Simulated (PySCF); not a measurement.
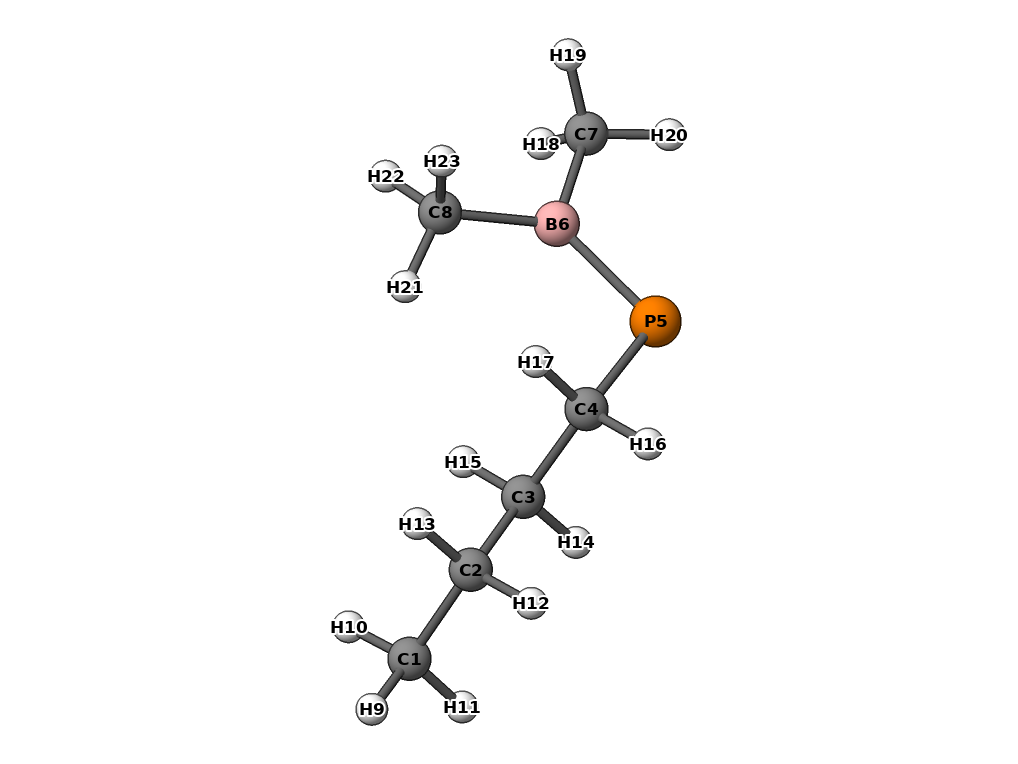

The questions are on isotropic NMR shieldings of the H atoms. State: charge −1, singlet. The computed structure is the end point of a GFN2-xTB optimisation. No frequency run is at hand to confirm it as a minimum. Method: GIAO PBE0/pcSseg-1 NMR shielding, non-relativistic, gas phase (PySCF 2.14.0).

List the isotropic NMR shieldings of the H atoms.

```json
{"atom": "H9", "σ (ppm)": "30.82"}
{"atom": "H10", "σ (ppm)": "30.87"}
{"atom": "H11", "σ (ppm)": "30.92"}
{"atom": "H12", "σ (ppm)": "30.63"}
{"atom": "H13", "σ (ppm)": "30.41"}
{"atom": "H14", "σ (ppm)": "30.47"}
{"atom": "H15", "σ (ppm)": "30.48"}
{"atom": "H16", "σ (ppm)": "30.51"}
{"atom": "H17", "σ (ppm)": "29.44"}
{"atom": "H18", "σ (ppm)": "31.54"}
{"atom": "H19", "σ (ppm)": "31.68"}
{"atom": "H20", "σ (ppm)": "31.17"}
{"atom": "H21", "σ (ppm)": "30.68"}
{"atom": "H22", "σ (ppm)": "31.81"}
{"atom": "H23", "σ (ppm)": "31.34"}
```

The geometry is semi-empirical. Around B, P such bond lengths and angles can be off by a tenth of an ångström or more and by several degrees, and values that hang on the shape move with them.

Cost: the PBE0/pcSseg-1 NMR shielding run behind this (23 atoms in its input) took 2.1 min of wall time on one thread (processor not recorded).
